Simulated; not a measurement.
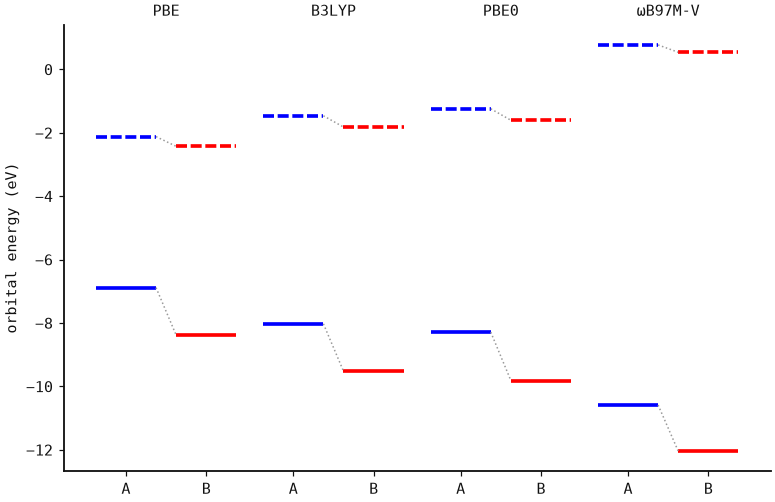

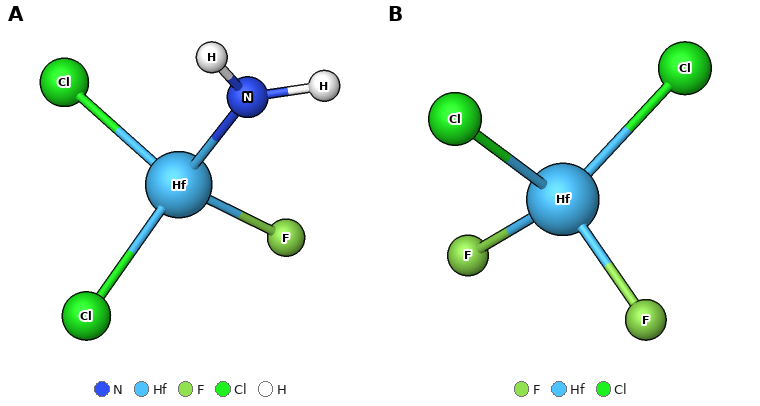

One change: A, HfNH₂Cl₂F (SMILES [NH2][Hf]([F])([Cl])[Cl]), becomes B, HfCl₂F₂ (SMILES [F][Hf]([F])([Cl])[Cl]). NH₂ on Hf is replaced by F. HOMO (solid) and LUMO (dashed) computed in def2-TZVPP at PBE0-D4/def2-TZVP geometries, both minima by their frequencies, gas phase. Empty levels above zero depend strongly on the basis.

Question: What does the change do to HOMO and LUMO?

Answer: PBE: the HOMO falls by 1.50 eV, the LUMO falls by 0.31 eV, and the separation goes from 4.76 to 5.95 eV. B3LYP: the HOMO falls by 1.50 eV, the LUMO falls by 0.36 eV, and the separation goes from 6.56 to 7.70 eV. PBE0: the HOMO falls by 1.53 eV, the LUMO falls by 0.36 eV, and the separation goes from 7.05 to 8.21 eV. ωB97M-V: the HOMO falls by 1.45 eV, the LUMO falls by 0.23 eV, and the separation goes from 11.36 to 12.58 eV.

Question: Do the functionals agree on the effect?

Answer: They agree on the direction for both levels; the HOMO shift lies between −1.53 and −1.45 eV and the LUMO shift between −0.36 and −0.23 eV, while the separations themselves differ by up to 6.6 eV between functionals.

Caveats: core potentials past krypton; spin-orbit coupling is left out, and with Hf it can shift these values.
